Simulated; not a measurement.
**SrBeBrN (built on the sites of a database entry of Sr2BrN): phonon inputs changed**

Wanted: the effect of changed and faulty phonon settings on SrBeBrN (built on the sites of a database entry of Sr2BrN).

Main program and level: unnamed code; DFT PBEsol, scalar-relativistic, plane waves, PAW.

The structure was built from a prototype and need not be the compound's stable phase.

## Step 1: The starting structure

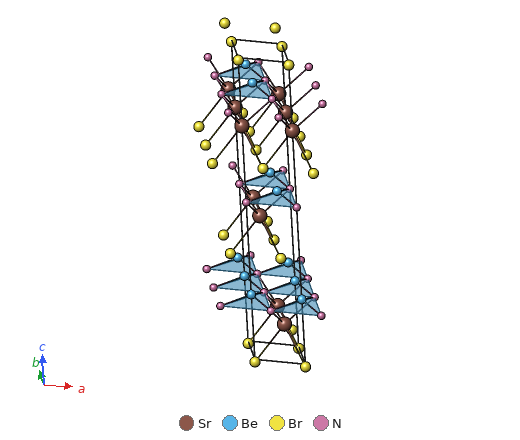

Start, viewed slightly off an axis; strontium brown, beryllium blue, bromine yellow, nitrogen pink. 1×2×1 cells are drawn. This picture shows the conventional cell, with its axes. Bonds to atoms that aren't drawn are left out. Some periodic images of atoms are drawn too.

## Step 2: Modes at Γ

The cell comes from relaxations at this level that are not shown. The zone centre comes first: it holds the modes that light can see, as far as symmetry allows. The response to a homogeneous field gives the Born charges and the dielectric tensor, and its change with displacement the Raman tensors.

File input.yaml:

```yaml
crystal:
  lattice:
    - [1.6880408767, 0.9745891326, 6.6031550271]
    - [-1.6880408767, 0.9745891326, 6.6031550271]
    - [0.0, -1.949183431, 6.6031542647]
  atoms:
    - { symbol: Sr, position: [0.2261144298, 0.2261144298, 0.2261144298] }
    - { symbol: Be, position: [0.7852056355, 0.7852056355, 0.7852056355] }
    - { symbol: Br, position: [0.0084713739, 0.0084713739, 0.0084713739] }
    - { symbol: "N", position: [0.4802085609, 0.4802085609, 0.4802085609] }
kpoints:
  mp_grid: { grid: [9, 9, 9] }
hamiltonian:
  xc: pbesol
scf:
  occupations: { method: fixed }
output:
  eigenvalues: true
phonons:
  method: dfpt
  dielectric: true
  rigid_motions: translations
  raman: true
```

The run is started by

```
dft run input.yaml --threads 8 --pin off --max-ram 14336MiB --backend cpu --events-out ev --progress --plain --runs-dir out
```

Numbers of over 12 decimals in the logs are rounded to 6 here.

Output:

```text
Engine: dft, aarch64-unknown-linux-gnu
Pseudopotentials: kind: paw
Pseudopotential: Sr, paw, valence charge 10, recommended cutoff 420 eV (normal), Sr.paw
Pseudopotential: Be, paw, valence charge 2, recommended cutoff 420 eV (normal), Be.paw
Pseudopotential: Br, paw, valence charge 7, recommended cutoff 420 eV (normal), Br.paw
Pseudopotential: N, paw, valence charge 5, recommended cutoff 420 eV (normal), N.paw
Functional definition: PBEsol
  exchange = pbesol_x
  correlation = pbesol_c
Crystal: 4 atoms, lattice volume = 65.179 Å³
Basis set: ecut = 420 eV, 1271 PW (Γ), exchange–correlation on 96×96×96 points (8 copies of the dense FFT grid, shifted against one another)
Bands: 16, of which v1, the nominal top of the filled ones, is band 12 counted from 1 (11 counted from 0)
Symmetry: 6 space group operations
k-points: 205 of 729 (irreducible under 2 space group operations, time reversal used)
Non-local potential: Sr, projectors of the file, l = 0: 3, l = 1: 2, l = 2: 2
Non-local potential: Be, projectors of the file, l = 0: 2, l = 1: 2, l = 2: 1
Non-local potential: Br, projectors of the file, l = 0: 2, l = 1: 2, l = 2: 2
Non-local potential: N, projectors of the file, l = 0: 2, l = 1: 2, l = 2: 1
PAW form: soft (Blöchl's): semilocal exchange-correlation on the pseudo side does not see the compensation charge
PAW frozen core: Sr, regenerated for the run's functional, and the local potential with it (the file was generated under x = pbe(κ = 0.804, μ = 0.219515), c = pbe(β = 0.066725))
PAW frozen core: Be, regenerated for the run's functional, and the local potential with it (the file was generated under x = pbe(κ = 0.804, μ = 0.219515), c = pbe(β = 0.066725))
PAW frozen core: Br, regenerated for the run's functional, and the local potential with it (the file was generated under x = pbe(κ = 0.804, μ = 0.219515), c = pbe(β = 0.066725))
PAW frozen core: N, regenerated for the run's functional, and the local potential with it (the file was generated under x = pbe(κ = 0.804, μ = 0.219515), c = pbe(β = 0.066725))
PAW one-centre angular grid: Sr, 110 points (default); XC on 64 Gauss nodes
PAW one-centre angular grid: Be, 110 points (default); XC on 64 Gauss nodes
PAW one-centre angular grid: Br, 110 points (default); XC on 64 Gauss nodes
PAW one-centre angular grid: N, 110 points (default); XC on 64 Gauss nodes
Initial density: superposition of atomic densities (neutral atoms: chi_scale 0, normalization atom), corrected by the library's trained network
Initial wavefunctions: pseudopotential atomic-orbital guess
Functional: x = pbesol(κ = 0.804, μ = 0.123457), c = pbesol(β = 0.046)
SCF iter   1: F=—  HF=-6700.240887 eV  |F-HF|=—  |Δ(HF+E_count)|=         —  Δρ=9.82e-3  dr2=1.01e-1  ethr=1.77e-3  ⟨swp⟩=6.8  Hψ=19646  notcnv=0  defer=355
preconditioner: auto → none  [insulator: Δε(μ)=1.630 eV  Ē_g=12.517 eV  n_scr=16 (ndim 8)  ℏωp=21.6 eV  f_vac=0.000  ε∞_Penn≈4.0]
SCF iter   2: F=—  HF=-6700.251857 eV  |F-HF|=—  |Δ(HF+E_count)|=   1.10e-2  Δρ=1.15e-2  dr2=1.58e-1  ethr=4.21e-4  ⟨swp⟩=2.8  Hψ=6993  notcnv=0  defer=410
SCF iter   3: F=—  HF=-6700.221344 eV  |F-HF|=—  |Δ(HF+E_count)|=   3.05e-2  Δρ=2.13e-3  dr2=4.63e-3  ethr=4.21e-4  ⟨swp⟩=2.1  Hψ=4703  notcnv=0  defer=410
SCF iter   4: F=—  HF=-6700.220679 eV  |F-HF|=—  |Δ(HF+E_count)|=   6.65e-4  Δρ=3.99e-4  dr2=9.60e-5  ethr=1.93e-5  ⟨swp⟩=3.1  Hψ=5867  notcnv=0  defer=410
SCF iter   5: F=—  HF=-6700.220692 eV  |F-HF|=—  |Δ(HF+E_count)|=   1.28e-5  Δρ=1.70e-4  dr2=1.84e-5  ethr=4.00e-7  ⟨swp⟩=2.3  Hψ=5411  notcnv=0  defer=405
SCF iter   6: F=—  HF=-6700.220692 eV  |F-HF|=—  |Δ(HF+E_count)|=   6.77e-8  Δρ=7.82e-5  dr2=9.22e-6  ethr=7.65e-8  ⟨swp⟩=2.1  Hψ=5527  notcnv=0  defer=318
SCF iter   7: F=—  HF=-6700.220693 eV  |F-HF|=—  |Δ(HF+E_count)|=   1.01e-6  Δρ=3.65e-5  dr2=1.87e-6  ethr=3.84e-8  ⟨swp⟩=2.2  Hψ=4348  notcnv=0  defer=67
SCF iter   8: F=—  HF=-6700.220639 eV  |F-HF|=—  |Δ(HF+E_count)|=   5.35e-5  Δρ=9.27e-6  dr2=1.31e-7  ethr=7.80e-9  ⟨swp⟩=2.0  Hψ=4115  notcnv=0  defer=27
SCF iter   9: F=—  HF=-6700.220639 eV  |F-HF|=—  |Δ(HF+E_count)|=   1.72e-8  Δρ=1.43e-6  dr2=1.63e-9  ethr=5.47e-10  ⟨swp⟩=2.1  Hψ=4571  notcnv=0  defer=27
SCF iter  10: F=-6700.220639 eV  HF=-6700.220639 eV  |F-HF|=4.09e-11  |Δ(HF+E_count)|=  7.91e-11  Δρ=2.35e-7  dr2=5.86e-11  ethr=1.00e-12  ⟨swp⟩=9.9  Hψ=29292  notcnv=0
SCF 1 converged in 10 iterations: F = -6700.220639 eV  dr2 = 5.86e-11
  greatest PAW one-centre occupation: 0.987 electrons in one spin orbital (limit 2), on the Sr atom at site 0 (counted from 0), in its partial waves of l = 0
NSCF: frozen V_eff on 10 k-points
DFPT response loops at Γ: preconditioner auto → Resta (q_TF=auto, 2.310 Å⁻¹)  ε∞=5.9 (no band partly filled); β = 1.00, the filter's whole step (`scf.mixing.beta` (0.50) is not read by the response loops at its default; to damp them type it under 1.00, their step now; it binds the ground state too); Broyden in place of MSR1
── the response to a field inside a basis, on 10×10×10 k-points: an SCF that follows is theirs, and a resumed run solves both again ──
Bands: 13, of which v1, the nominal top of the filled ones, is band 12 counted from 1 (11 counted from 0)
k-points: 110
Initial density: handed on by an earlier stage of this run
Initial wavefunctions: pseudopotential atomic-orbital guess (no wavefunctions were taken with the density)
Eigensolver: Dense (110 Hₖ)
SCF iter   1: F=—  HF=-6700.219529 eV  |F-HF|=—  |Δ(HF+E_count)|=         —  Δρ=1.62e-4  dr2=3.38e-6  ethr=1.00e-1
preconditioner: auto → none  [insulator: Δε(μ)=1.679 eV  Ē_g=10.617 eV  n_scr=16 (ndim 8)  ℏωp=21.6 eV  f_vac=0.000  ε∞_Penn≈5.1]
SCF iter   2: F=—  HF=-6700.219531 eV  |F-HF|=—  |Δ(HF+E_count)|=   2.63e-6  Δρ=8.14e-5  dr2=2.37e-6  ethr=1.41e-8
SCF iter   3: F=—  HF=-6700.219532 eV  |F-HF|=—  |Δ(HF+E_count)|=   6.79e-7  Δρ=5.87e-5  dr2=1.71e-6  ethr=9.87e-9
SCF iter   4: F=—  HF=-6700.219532 eV  |F-HF|=—  |Δ(HF+E_count)|=  9.28e-11  Δρ=8.45e-6  dr2=9.44e-8  ethr=7.13e-9
SCF iter   5: F=—  HF=-6700.219532 eV  |F-HF|=—  |Δ(HF+E_count)|=   7.99e-9  Δρ=3.71e-6  dr2=3.52e-9  ethr=3.93e-10
SCF iter   6: F=—  HF=-6700.219532 eV  |F-HF|=—  |Δ(HF+E_count)|=   1.98e-9  Δρ=5.61e-7  dr2=1.18e-10  ethr=1.46e-11
SCF iter   7: F=-6700.219532 eV  HF=-6700.219532 eV  |F-HF|=0.00e0  |Δ(HF+E_count)|=  2.91e-11  Δρ=9.09e-8  dr2=5.53e-12  ethr=1.00e-12
SCF 1 converged in 7 iterations: F = -6700.219532 eV  dr2 = 5.53e-12
DFPT response loops at Γ: preconditioner auto → Resta (q_TF=auto, 2.310 Å⁻¹)  ε∞=6.0 (no band partly filled); β = 1.00, the filter's whole step (`scf.mixing.beta` (0.50) is not read by the response loops at its default; to damp them type it under 1.00, their step now; it binds the ground state too); Broyden in place of MSR1
DFPT response loops at Γ: mixed as the last ones told, above
SCF converged after 10 iterations
Free energy (F): -6700.220639 eV
Harris-Foulkes:  -6700.220639 eV  (|F-HF|=4.09e-11)
Internal energy: -6700.220639 eV  (E = F + TS)
E sigma→0 (E₀):  -6700.220639 eV
Fermi energy:    7.817932 eV
--- Per-component energies (eV) ---
  E_band       = -53.240588
  E_kinetic    = 529.147579
  E_local      = -1007.320411  (includes V_loc(G=0)·N_el)
  E_nonlocal   = 323.917722
  E_hartree    = 268.898919
  E_xc         = -513.743184
  E_vxc        = -364.201735  (∫ρ·V_xc dr)
  E_paw        = -5026.032674  (= ΣΔE_a)
  E_vpaw       = -72.581729  (= ΣTr[D̂ρ^β])
  E_aug_tail   = 0.000087  (compensation charges beyond the density's cutoff)
  E_ewald      = -1275.352926
  E_core_change = 0.264248  (= ΣΔE_core)
  E_smearing   = -0.000000  (= −TS)
  E_closure    = 0.000000  (closes the sum)
  Σ components = -6700.220639   (vs F -6700.220639, Δ=0.00e0)
--- Band table (eV; the first three rows and the last of 205) ---
  k-point 0: bands = [... 8 lower, 7.0357, 7.2677, 7.8179, 7.8179, 9.7699, 12.2913, 13.2562, 13.2562]
  k-point 1: bands = [... 8 lower, 6.9094, 7.0273, 7.2827, 7.7039, 10.2242, 12.2537, 12.7796, 13.4889]
  k-point 2: bands = [... 8 lower, 5.6634, 6.5707, 7.1295, 7.4810, 10.7546, 11.6368, 13.4273, 13.8099]
  k-point 204: bands = [... 8 lower, 6.7061, 6.9927, 7.1249, 7.6051, 11.2883, 12.2551, 12.7626, 13.5624]
--- Phonons (Γ-DFPT): 8 representative perturbations + reference, on 205 of 729 k-points (Σ response iterations 24) ---
  k mesh reduced under 2 symmetry operations, with k and −k counted as one. Each operation leaves every solved perturbation unchanged. A smaller set is not considered because the run solves the response to a homogeneous field
  ASR residual: 4.792e-4 → 0.000e0 eV/Å²; symmetrization residual: 1.285e-4 eV/Å²
  ASR residual per site (eV/Å²): 4.79e-4 4.25e-4 2.06e-4 1.37e-4
  Γ frequencies (cm⁻¹): 0.00 0.00 0.00 48.82 48.82 130.44 130.44 144.85 301.41 301.41 377.44 576.53
  ε∞ (high-frequency dielectric tensor):
        6.204248     0.000000    -0.000000
        0.000000     6.204248    -0.000000
       -0.000000    -0.000000     6.481004
  ε⁰ (static dielectric tensor: ions relaxed, cell fixed):
      104.949245    -0.000000     0.000000
       -0.000000   104.949245     0.000023
        0.000000     0.000023    16.645519
  ε⁰ − ε∞ (ionic part):
       98.744997    -0.000000     0.000000
       -0.000000    98.744997     0.000023
        0.000000     0.000023    10.164515
  softest optical mode at Γ: 48.82 cm⁻¹; the repairs (sum rule, projections) moved no ω² at Γ by more than (7.70 cm⁻¹)²
  Born effective charges Z* (e; rows j = field, columns β = displacement):
    site 0:
         2.28141    0.00000   -0.00000
         0.00000    2.28141   -0.00000
        -0.00000   -0.00000    2.72866
    site 1:
         2.13999    0.00000   -0.00000
         0.00000    2.13999    0.00000
        -0.00000    0.00000    2.00949
    site 2:
        -1.31465   -0.00000    0.00000
        -0.00000   -1.31465    0.00000
         0.00000    0.00000   -2.18448
    site 3:
        -3.10675   -0.00000    0.00000
        -0.00000   -3.10675   -0.00000
         0.00000   -0.00000   -2.55368
  Z* charge neutrality: 2.125e-3 e pre-enforcement
  solved inside a basis spanned on kpoints, on 10×10×10 k-points transformed towards the longest dipole: ε∞ is read to err by 2.1e-2, Z* by 1.4e-2 e (field_mesh: kpoints solves on kpoints); Z* is corrected for what the basis lacks
  Raman tensors (in the event stream and the table raman_tensors.tsv): an entry may err by 2.7e-1 Å², one of the second-order susceptibility by 5.8e-1 pm/V (basis, points and sum rule); their sum over the sites missed zero by 8.032e-4 Å² ahead of its enforcement
  optical modes at Γ without the LO–TO term, one row a degenerate level:
      ω (cm⁻¹)  modes    IR ((D/Å)²/amu)  static Raman (Å⁴/amu)  depolarisation
         48.82      2            11.8729                22.3596           0.750
        130.44      2            11.2247                50.7438           0.750
        144.85      1             5.0549                12.5461           0.003
        301.41      2            35.8834                23.3414           0.750
        377.44      1             2.8583               552.9341           0.098
        576.53      1            16.5035                72.6225           0.001
  optical modes at Γ + LO–TO along q̂ = [1.0000, 0.0000, 0.0000]:
      ω (cm⁻¹)  modes    IR ((D/Å)²/amu)  static Raman (Å⁴/amu)  depolarisation
         48.82      1             5.9365                11.1798           0.750
         90.06      1             0.1413                 1.0033           0.750
        130.44      1             5.6124                25.3719           0.750
        144.85      1             5.0549                12.5461           0.003
        185.54      1             1.2011                 4.6466           0.750
        301.41      1            17.9417                11.6707           0.750
        377.44      1             2.8583               552.9341           0.098
        472.50      1            28.1482                70.8255           0.750
        576.53      1            16.5035                72.6225           0.001
  optical modes at Γ + LO–TO along q̂ = [0.0000, 1.0000, 0.0000]:
      ω (cm⁻¹)  modes    IR ((D/Å)²/amu)  static Raman (Å⁴/amu)  depolarisation
         48.82      1             5.9365                11.1798           0.750
         90.06      1             0.1413                 1.0033           0.750
        130.44      1             5.6124                25.3719           0.750
        144.85      1             5.0549                12.5461           0.003
        185.54      1             1.2011                 4.6466           0.750
        301.41      1            17.9417                11.6707           0.750
        377.44      1             2.8583               552.9341           0.098
        472.50      1            28.1482                70.8255           0.750
        576.53      1            16.5035                72.6225           0.001
  optical modes at Γ + LO–TO along q̂ = [0.0000, 0.0000, 1.0000]:
      ω (cm⁻¹)  modes    IR ((D/Å)²/amu)  static Raman (Å⁴/amu)  depolarisation
         48.82      2            11.8729                22.3596           0.750
        130.44      2            11.2247                50.7438           0.750
        197.27      1             2.4246                41.4994           0.170
        301.41      2            35.8834                23.3414           0.750
        392.15      1             1.6988               487.6118           0.065
        653.01      1            20.2933               304.7361           0.067
```

Elapsed: 2.1 min, on 8 threads of Arm Neoverse V2, shared host; peak memory 2.2 GiB.

This step gave:

```yaml
gap_on_the_k_mesh: 1.717 eV
volume_per_atom: 16.29 Å³
sum_rule_residual_before_enforcement: 4.79e-4 eV/Å²
miss_of_the_charge_sum_rule: 0.002125 e
estimated_error_of_the_dielectric_tensor: 0.02086
estimated_error_of_the_born_charges: 0.01413 e
point_group: 3m
highest_optical_mode_at_the_zone_centre_no_lo_to_term: 576.5 cm⁻¹
lowest_optical_zone_centre_mode: 48.82 cm⁻¹
mean_high_frequency_dielectric_constant: 6.296
largest_born_charge_third_of_the_trace: -2.922 e
mean_static_dielectric_constant: 75.51
top_of_the_zone_centre_spectrum_with_the_field: 653.0 cm⁻¹
```

Without the LO-TO term. Patterns of degenerate modes are one choice out of their space. The modes at Γ (shares of kinetic energy by element, %):

| mode | frequency (cm⁻¹) | symmetry | Sr % | Be % | Br % | N % |
| --- | --- | --- | --- | --- | --- | --- |
| 1 | 0.0 | acoustic | 46 | 5 | 42 | 7 |
| 2 | 0.0 | acoustic | 46 | 5 | 42 | 7 |
| 3 | 0.0 | acoustic | 46 | 5 | 42 | 7 |
| 4 | 48.8 | E | 16 | 35 | 46 | 2 |
| 5 | 48.8 | E | 16 | 35 | 46 | 2 |
| 6 | 130.4 | E | 27 | 60 | 12 | 2 |
| 7 | 130.4 | E | 27 | 60 | 12 | 2 |
| 8 | 144.8 | A1 | 37 | 6 | 56 | 1 |
| 9 | 301.4 | E | 11 | 0 | 0 | 89 |
| 10 | 301.4 | E | 11 | 0 | 0 | 89 |
| 11 | 377.4 | A1 | 15 | 19 | 1 | 66 |
| 12 | 576.5 | A1 | 2 | 71 | 1 | 26 |

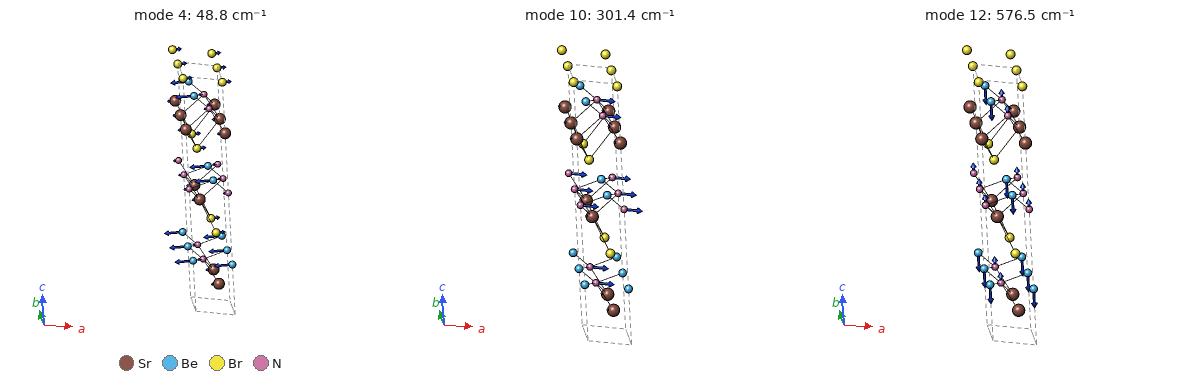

Displacement patterns of modes 4, 10 and 12 at Γ; arrows are exaggerated. Bonds to atoms that aren't drawn are left out. 1×2×1 conventional cells are drawn. Some periodic images of atoms are drawn too.

Before it was imposed, the acoustic sum rule was missed by 4.8e-4 eV/Å² and the charge sum rule by 0.0021 e. Small misses are needed for a sound result but don't prove that mesh and cutoff are converged. The lowest optical mode is real, 48.8 cm⁻¹.

(Part 1 of 2 ends here.)

[Logs are printed without paths, hosts, clocks, repeated set-up lines and the standing remarks that a program may print on its own settings, such as how far it seeks lower states.]

[Hosts, paths, dates, database ids (printed as entryN), source tags and the programs' standing remarks are cut or masked in the printed files.]
